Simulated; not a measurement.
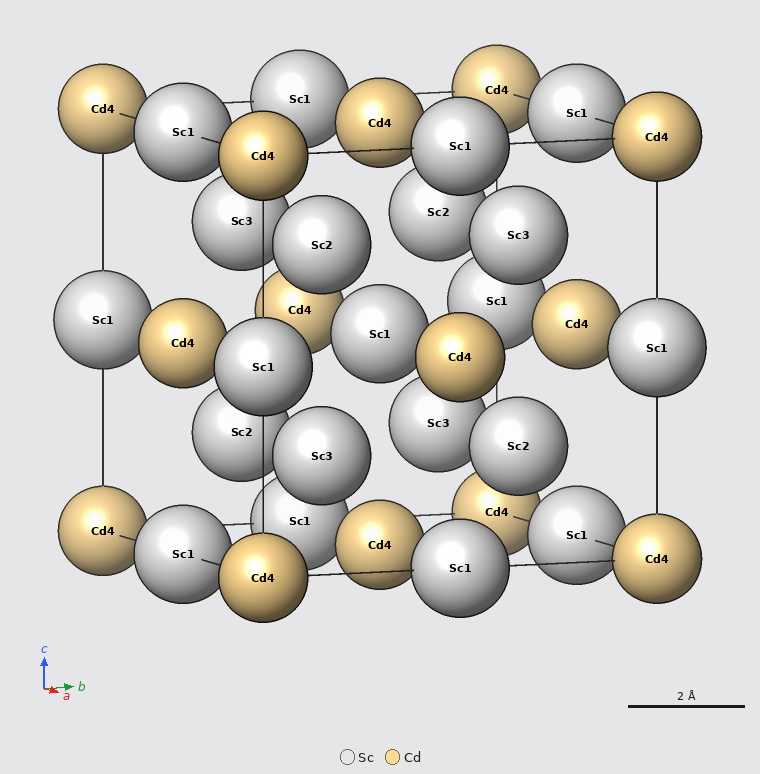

*The input geometry (spheres-only view of the cell 4 times as large as that of the calculation, set on its symmetry axes, seen slightly off an axis; atoms are numbered from 1 in the order of the input).*

# Single-point calculation of Sc₃Cd

- system: Sc₃Cd (Fm-3m, 4 atoms in the cell)
- method: DFT PBE, scalar-relativistic, plane waves, PAW, no spin polarisation

The structure was made by swapping elements on the sites of another compound; it need not be a known phase. It belongs to a series of runs on one base structure; here: BiF3 (D0_3) type (Fm-3m, No. 225). Figures and captions count atoms from 1; the log counts them from 0 in places.

The input:
```yaml
crystal:
  lattice:
    - [0.0, 3.6683577545, 3.6683577545]
    - [3.6683577545, 0.0, 3.6683577545]
    - [3.6683577545, 3.6683577545, 0.0]
  atoms:
    - { symbol: Sc, position: [0.5, 0.5, 0.5] }
    - { symbol: Sc, position: [0.25, 0.25, 0.25] }
    - { symbol: Sc, position: [0.75, 0.75, 0.75] }
    - { symbol: Cd, position: [0.0, 0.0, 0.0] }
basis:
  ecutwfc: 420
kpoints:
  mp_grid: { grid: [4, 4, 4] }
hamiltonian:
  xc: pbe
scf:
  occupations: { method: gaussian, width: 0.1 }
  lower_state_search: "off"
output:
  forces: true
  stress: true
  eigenvalues: true
```

Hardware: 1 thread of Intel Xeon (Granite Rapids), 192 GiB of memory available, shared host.

Launch command:
```bash
dft run input.yaml --threads 1 --pin off --max-ram 2560MiB --backend cpu --events-out ev --progress --plain --runs-dir out
```

Output:
```
Engine: dft, x86_64-unknown-linux-gnu
Pseudopotentials: kind: paw
Pseudopotential: Sc, paw, valence charge 11, recommended cutoff 420 eV (normal), Sc.paw
Pseudopotential: Cd, paw, valence charge 20, recommended cutoff 420 eV (normal), Cd.paw
Functional definition: PBE
  parameter kappa = 0.804
  parameter beta = 0.06672455060314922
  exchange = pbe_x(kappa = kappa, mu = beta*pi^2/3)
  correlation = pbe_c(beta = beta)
Crystal: 4 atoms, lattice volume = 98.729 Å³
Basis set: ecut = 420 eV, 1917 PW (Γ), exchange–correlation on 72×72×72 points (8 copies of the dense FFT grid, shifted against one another)
Bands: 32, of which v1, the nominal top of the filled ones, is band 27 counted from 1 (26 counted from 0)
Symmetry: 48 space group operations
Space group: Fm-3m (ITA 225), of the structure as read, at distance tolerance 4.6e-5 Å
k-points: 8 of 64
Non-local potential: Sc, projectors of the file, l = 0: 3, l = 1: 2, l = 2: 3, l = 3: 1
Non-local potential: Cd, projectors of the file, l = 0: 3, l = 1: 2, l = 2: 2, l = 3: 1
PAW form: soft (Blöchl's): semilocal exchange-correlation on the pseudo side does not see the compensation charge
PAW one-centre angular grid: Sc, 590 points (default); XC on 64 Gauss nodes
PAW one-centre angular grid: Cd, 590 points (default); XC on 64 Gauss nodes
Initial density: superposition of atomic densities (neutral atoms: chi_scale 0, normalization atom), corrected by the library's trained network
Initial wavefunctions: pseudopotential atomic-orbital guess
Functional: x = pbe(κ = 0.804, μ = 0.2195149727645171), c = pbe(β = 0.06672455060314922)
SCF iter   1: F=—  HF=-14661.977786 eV  |F-HF|=—  |Δ(HF+E_count)|=         —  Δρ=4.79e-3  dr2=4.59e-2  ethr=1.77e-3  ⟨swp⟩=4.0  Hψ=836  notcnv=0
preconditioner: auto → Kerker (q_TF=auto, 2.460 Å⁻¹)  [metal: Δε(μ)=0.075 eV  Ē_g=5.699 eV  σ=0.100 eV  W_gap=0.40  n_scr=26 (ndim 8)  ℏωp=17.1 eV  f_vac=0.000  D(μ)=8.37/eV (n_scr^D=112)]
SCF iter   2: F=—  HF=-14661.971937 eV  |F-HF|=—  |Δ(HF+E_count)|=   5.85e-3  Δρ=2.01e-3  dr2=5.76e-3  ethr=8.65e-5  ⟨swp⟩=2.0  Hψ=357  notcnv=0
SCF iter   3: F=—  HF=-14661.971184 eV  |F-HF|=—  |Δ(HF+E_count)|=   7.53e-4  Δρ=1.09e-3  dr2=1.83e-3  ethr=1.09e-5  ⟨swp⟩=2.0  Hψ=292  notcnv=0
SCF iter   4: F=—  HF=-14661.970800 eV  |F-HF|=—  |Δ(HF+E_count)|=   3.84e-4  Δρ=2.03e-4  dr2=8.67e-5  ethr=3.46e-6  ⟨swp⟩=2.0  Hψ=303  notcnv=0
SCF iter   5: F=—  HF=-14661.970737 eV  |F-HF|=—  |Δ(HF+E_count)|=   6.33e-5  Δρ=7.82e-5  dr2=5.00e-6  ethr=1.64e-7  ⟨swp⟩=2.0  Hψ=338  notcnv=0
SCF iter   6: F=—  HF=-14661.970736 eV  |F-HF|=—  |Δ(HF+E_count)|=   4.95e-7  Δρ=2.00e-5  dr2=3.37e-7  ethr=9.44e-9  ⟨swp⟩=2.4  Hψ=446  notcnv=0
SCF iter   7: F=-14661.970736 eV  HF=-14661.970736 eV  |F-HF|=1.96e-9  |Δ(HF+E_count)|=   2.88e-8  Δρ=4.43e-6  dr2=1.24e-8  ethr=1.89e-10  ⟨swp⟩=5.4  Hψ=903  notcnv=0
SCF 1 converged in 7 iterations: F = -14661.970736 eV  dr2 = 1.24e-8
  greatest PAW one-centre occupation: 1.000 electrons in one spin orbital (limit 2), on the Cd atom at site 3 (counted from 0), in its partial waves of l = 0
```

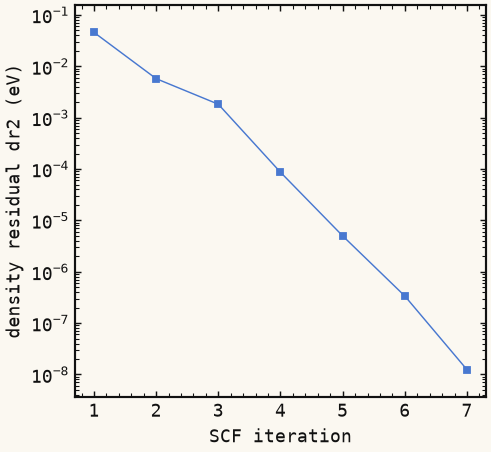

*Convergence of the self-consistent field: density residual dr2 against the SCF iteration.*

The residual falls at every step.

```
SCF converged after 7 iterations
Free energy (F): -14661.970736 eV
Harris-Foulkes:  -14661.970736 eV  (|F-HF|=1.96e-9)
Internal energy: -14661.925821 eV  (E = F + TS)
E sigma→0 (E₀):  -14661.948279 eV
Entropy (-TS):   -0.044915 eV (-11.229 meV/atom)
Fermi energy:    10.134966 eV
--- Per-component energies (eV) ---
  E_band       = -960.682334
  E_kinetic    = 1281.929195
  E_local      = -6074.889610  (includes V_loc(G=0)·N_el)
  E_nonlocal   = 280.978077
  E_hartree    = 2521.379440
  E_xc         = -488.582975
  E_vxc        = -607.560681  (∫ρ·V_xc dr)
  E_paw        = -6947.000692  (= ΣΔE_a)
  E_vpaw       = -883.897689  (= ΣTr[D̂ρ^β])
  E_aug_tail   = 0.000038  (compensation charges beyond the density's cutoff)
  E_ewald      = -5235.739295
  E_smearing   = -0.044915  (= −TS)
  E_closure    = -0.000000  (closes the sum)
  Σ components = -14661.970736   (vs F -14661.970736, Δ=0.00e0)
--- Forces (eV/Å), atoms counted from 1 ---
  atom   1  Sc     0.00000000     0.00000000     0.00000000
  atom   2  Sc     0.00000000    -0.00000000    -0.00000000
  atom   3  Sc    -0.00000000     0.00000000     0.00000000
  atom   4  Cd     0.00000000    -0.00000000    -0.00000000
  max |Σ_I F_I| component: 4.63e-18 eV/Å
--- Stress (GPa, compression-positive) ---
       -3.080350       0.000000      -0.000000
       -0.000000      -3.080350      -0.000000
        0.000000       0.000000      -3.080350
  P = ⅓ Tr σ = -3.0803 GPa (-30.803 kbar)
--- Band table (eV; the first three rows and the last of 8) ---
  k-point 0: bands = ["-92.1334", "-53.1677", "-53.1677", "-53.1677", "-39.7902", "-39.7262", "-39.7108", "-18.4618", "-18.4618", "-18.4618", "-18.3782", "-18.3782", "-18.3782", "-18.2572", "-18.2572", "-18.2572", "1.9739", "1.9739", "1.9739", "2.0197", "2.0197", "4.0029", "9.3596", "9.3596", "9.3596", "9.6014", "9.6014", "10.4168", "10.4168", "10.4168", "12.6804", "12.6804"]
  k-point 1: bands = ["-92.1334", "-53.1677", "-53.1677", "-53.1677", "-39.7821", "-39.7281", "-39.7170", "-18.4786", "-18.4786", "-18.4740", "-18.3629", "-18.3629", "-18.3418", "-18.2836", "-18.2559", "-18.2559", "1.9659", "1.9788", "1.9788", "2.0297", "2.0297", "4.5782", "8.3319", "9.2015", "9.2015", "10.0607", "10.0607", "10.1543", "10.3695", "10.3695", "11.8250", "12.1452"]
  k-point 2: bands = ["-92.1334", "-53.1677", "-53.1677", "-53.1677", "-39.7713", "-39.7327", "-39.7232", "-18.4914", "-18.4914", "-18.4663", "-18.3529", "-18.3519", "-18.3519", "-18.2823", "-18.2541", "-18.2541", "1.9573", "1.9828", "1.9828", "2.0406", "2.0406", "5.7862", "6.7042", "9.1753", "9.1753", "10.0821", "10.2771", "10.2771", "10.5544", "10.5544", "11.2637", "11.6505"]
  k-point 7: bands = ["-92.1334", "-53.1677", "-53.1677", "-53.1677", "-39.7620", "-39.7326", "-39.7326", "-18.5281", "-18.4729", "-18.4729", "-18.3879", "-18.3169", "-18.3169", "-18.2739", "-18.2739", "-18.2539", "1.9642", "1.9642", "1.9975", "2.0145", "2.0494", "6.2845", "7.9019", "7.9019", "8.3292", "9.9892", "10.2358", "10.2358", "10.5817", "11.0689", "11.2764", "11.2764"]
```

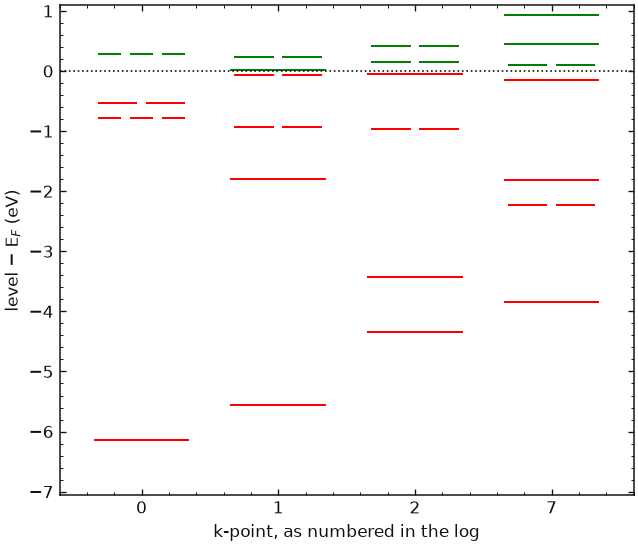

*Kohn–Sham levels near the Fermi level (dotted) at the few k-points that the log prints; levels within 0.02 eV of each other stand side by side.*

The system is metallic on the full mesh.

Key numbers:

| quantity | value |
| --- | --- |
| outcome | converged |
| space group (tolerance 0.01 Å) | Fm-3m (225) |
| electrons treated | 53 |
| free energy | −14661.9707 eV |
| Fermi energy | 10.135 eV |
| gap on the k-point mesh | none (metallic) |
| pressure | −3.08 GPa |
| largest force (length of the vector) | under 0.001 eV/Å |
| wall time | 1 s |
| peak memory | 0.4 GiB |
